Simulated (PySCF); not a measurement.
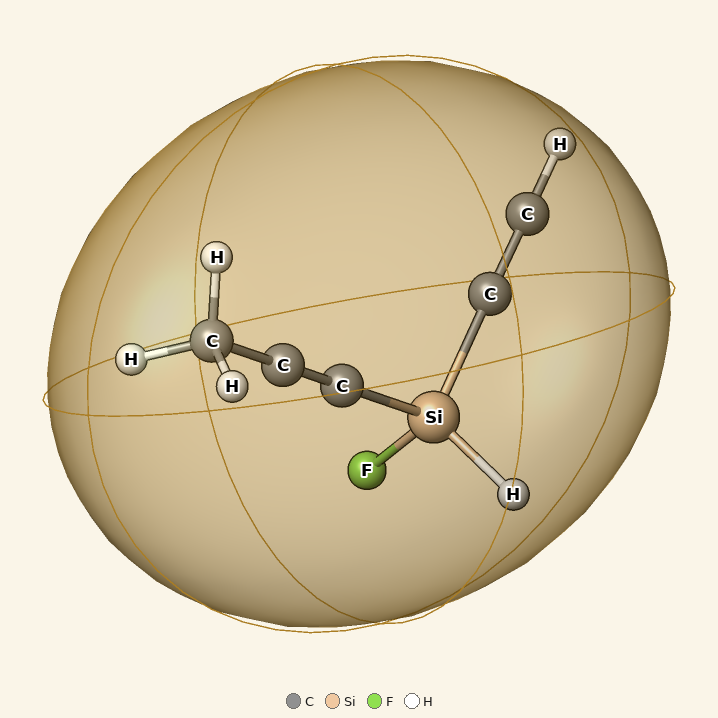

The ellipsoid shows the static dipole polarisability: its half-axes are proportional to the principal values. The computed structure is the end point of a GFN2-xTB optimisation. No frequency run is at hand to confirm it as a minimum. Computed with CAM-B3LYP/def2-SVPD (PySCF 2.14.0).

Give the principal values, the mean and the anisotropy.

Answer. Principal values 57.5, 75.2, 108.8 bohr³; mean 80.5 bohr³ (11.93 Å³); anisotropy 45.1 bohr³, so the longest axis is 1.89 times the shortest.

The geometry is semi-empirical. Around Si such bond lengths and angles can be off by a tenth of an ångström or more and by several degrees, and values that hang on the shape move with them.

The TDDFT CAM-B3LYP/def2-SVPD run behind this (12 atoms in its input) took 55 s of wall time on one thread of Arm Neoverse N1, with a peak memory of 0.82 GiB. The host was shared with other jobs.
